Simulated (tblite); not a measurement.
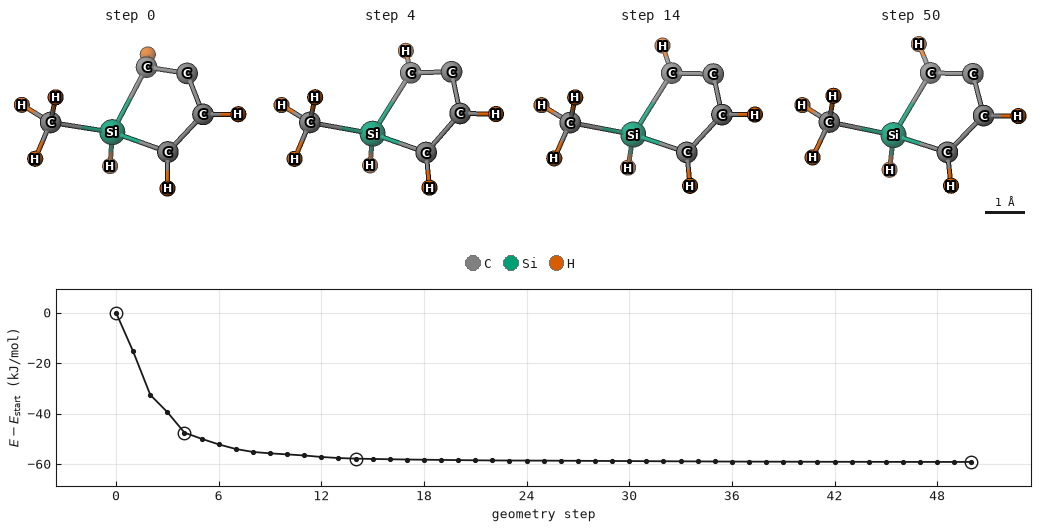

Frames of a relaxation of C₅H₇Si (multiplicity 2), marked on the history of the run. A ball-and-stick model, seen from a free direction.

Computed with GFN2-xTB geometry optimisation, gas phase (tblite 0.8.0). 

**Describe the path.**

Over 50 geometry steps the energy falls by 59.2 kJ/mol. The atom that moves furthest after the best rigid fit is an H atom (0.45 Å). By element the largest moves are H 0.45 Å, C 0.19 Å, Si 0.08 Å. Some distances before and after: C–Si 1.945 → 1.891 Å, C–Si 1.854 → 1.898 Å, H–Si 1.498 → 1.467 Å, C–C 1.424 → 1.440 Å. Among the angles between lasting bonds that change: C–C–C 132.4° → 120.8°, Si–C–H 118.0° → 126.7°, Si–C–C 98.1° → 106.2°. From step 0 to 4: a C atom moves most (0.19 Å), energy −47.6 kJ/mol. From step 4 to 14: an H atom moves most (0.18 Å), energy −10.3 kJ/mol. From step 14 to 50: H atoms move most (0.15 Å), energy −1.31 kJ/mol.

```csv
step,"E − E(0), kJ/mol"
0,0.00
1,-15.39
2,-32.57
3,-39.43
4,-47.56
5,-50.00
6,-52.22
7,-54.05
8,-55.21
9,-55.77
10,-56.18
12,-57.21
14,-57.86
16,-58.11
18,-58.30
21,-58.52
23,-58.61
25,-58.66
27,-58.73
29,-58.80
31,-58.87
33,-58.94
35,-59.00
37,-59.05
39,-59.08
42,-59.12
44,-59.14
46,-59.16
48,-59.17
50,-59.18
```

The GFN2-xTB geometry optimisation behind this (13 atoms in its input) needed 0.2 s (wall time) on one thread of Intel Xeon 6975P-C, with a peak memory of 0.18 GiB. The host was shared with other jobs.
